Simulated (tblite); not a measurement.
## Frequency calculation, with input and output: C5H14BNSi2

C5H14BNSi2, computed with GFN2-xTB harmonic vibrations, gas phase (tblite 0.8.0).

It belongs to a series of runs on one base structure; here: H on N replaced by BMe2.

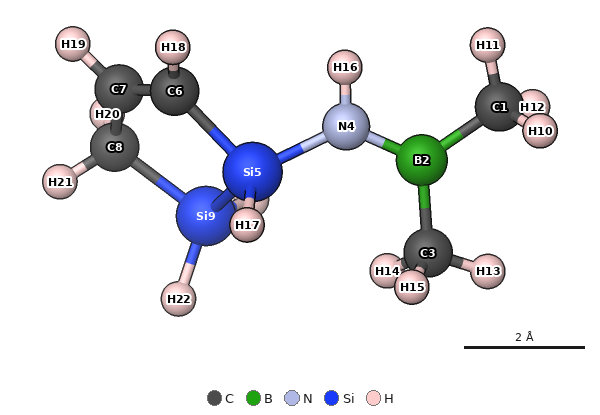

The structure as given in the input (ball-and-stick view, seen at a tilt; atoms are numbered from 1 in the order of the input).

**The input**
```
{"job": {"kind": "ir", "xc": "GFN2-xTB", "basis": "xTB"}, "charge": 0, "multiplicity": 1}
C     -3.361648    -1.176497     0.166474
B     -2.152208    -0.157664     0.026280
C     -2.299199     1.162014    -0.842415
N     -0.937323    -0.401620     0.679767
Si     0.519579     0.564478     0.709119
C      1.860307    -0.433382     1.585278
C      3.015433    -0.618526     0.956100
C      3.322252    -0.084582    -0.409628
Si     1.770365     0.703746    -1.224124
H     -4.252606    -0.673605     0.539016
H     -3.155750    -2.013685     0.831037
H     -3.631649    -1.588750    -0.804633
H     -3.202964     1.179626    -1.446411
H     -1.448111     1.298966    -1.508217
H     -2.326927     2.037940    -0.196054
H     -0.886391    -1.251420     1.223711
H      0.211071     1.796842     1.462112
H      1.732435    -0.842447     2.578396
H      3.821053    -1.178808     1.423360
H      3.744820    -0.890060    -1.014637
H      4.122421     0.653970    -0.311317
H      2.129722     2.034021    -1.735811
H      1.400565    -0.093572    -2.404387
```

The first line tells a small driver script what to run in tblite; the rest is the geometry in Å.

Command:
```bash
OMP_NUM_THREADS=1 python <driver script> task.json out
```

**The program's output**
```
mode    cm-1     km/mol
  1      30.8      0.17
  2      42.9      0.06
  3      48.1      0.06
  4      63.9      0.01
  5      84.0      2.59
  6      98.1      1.56
  7     166.1      2.60
  8     177.3      2.02
  9     262.6      3.35
 10     305.9      6.50
 11     326.1     12.67
 12     363.7      2.27
 13     384.5      8.43
 14     401.8      2.97
 15     461.5      2.33
 16     524.9      6.15
 17     549.5    164.61
 18     570.9     26.61
 19     601.4    215.34
 20     632.1    165.87
 21     664.2     77.73
 22     679.1     23.21
 23     688.8    144.38
 24     711.1     14.34
 25     770.0      3.10
 26     784.0     38.71
 27     790.8     54.97
 28     805.8    221.82
 29     831.1     61.83
 30     858.9      6.41
 31     902.3    117.36
 32     932.3      0.37
 33     940.7     19.25
 34     994.5     22.55
 35    1098.0     77.67
 36    1114.4      4.36
 37    1150.2     20.65
 38    1256.4     59.04
 39    1259.5     14.52
 40    1325.7      1.29
 41    1358.9    735.42
 42    1390.4     24.95
 43    1395.5      4.61
 44    1461.0      8.63
 45    1499.9      1.12
 46    1501.1      0.34
 47    1502.8      1.01
 48    1508.1      0.64
 49    1656.5     69.55
 50    2107.6    279.02
 51    2174.7    499.01
 52    2192.4    253.36
 53    2938.4     35.76
 54    2967.2     21.70
 55    2988.2     97.13
 56    3003.4     33.70
 57    3009.7     54.73
 58    3015.5     51.63
 59    3017.3     39.92
 60    3026.0     23.32
 61    3039.9     47.84
 62    3045.0     70.98
 63    3423.6      4.05
```

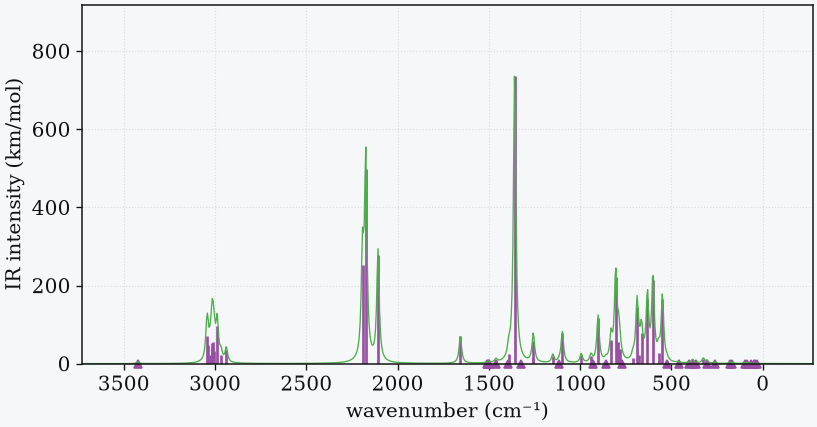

Harmonic infrared spectrum, unscaled: sticks (degenerate modes added up, dark ones marked on the axis) with a Lorentzian envelope of 16 cm⁻¹ full width, scaled to the tallest stick. 63 modes from 31 to 3424 cm⁻¹, none imaginary. The strongest line is at 1359 cm⁻¹ (735 km/mol).

**Key numbers**

- outcome: converged
- total energy: −692.7099 eV
- zero-point energy: 111.3310 kcal/mol
- hardware: 1 CPU thread, shared host
- wall time: 1.1 s
- peak memory: 0.19 GiB

Hardware used: one thread of Arm Neoverse V2. The machine was shared with other jobs.
